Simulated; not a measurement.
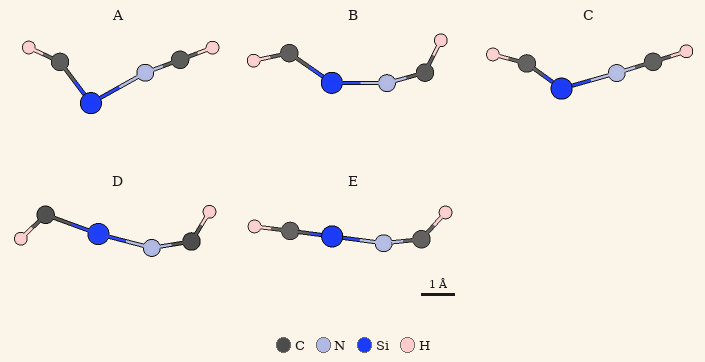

5 geometries from one relaxation of C$_{2}$H$_{2}$NSi (multiplicity 2), in shuffled order. A ball-and-stick model, seen face on.

Computed with UKS PBE0-D4/def2-TZVP. (force threshold 0.005 eV/Å; at most 200 steps)

### Put them in the order of the run, from the start to the converged end.

D, B, E, C, A. They are steps 0, 5, 9, 12, 21, at +1.662 eV, +1.188 eV, +0.713 eV, +0.105 eV relative to the last. After 20 accepted moves (21 points after the start) the energy has fallen by 1.662 eV. Largest force component: 1.4 eV/Å at the start, 0.0034 eV/Å at the end. The line search rejected the trial step at point 8 of the run, counted from 0. The largest move after the best rigid fit is that of the Si atom, 1.22 Å. Largest moves by element: Si 1.22 Å, H 0.82 Å, C 0.62 Å, N 0.35 Å. Among the contacts that change: N–Si 1.684 → 1.945 Å, C–N 1.230 → 1.146 Å, C–H 1.086 → 1.069 Å. Bond angles that change, for instance: N–Si–C 173.7° → 92.1°, N–C–H 128.3° → 179.8°, Si–C–H 114.6° → 151.7°. The run took 2.2 min on 2 threads of Arm Neoverse V1, on a shared host.
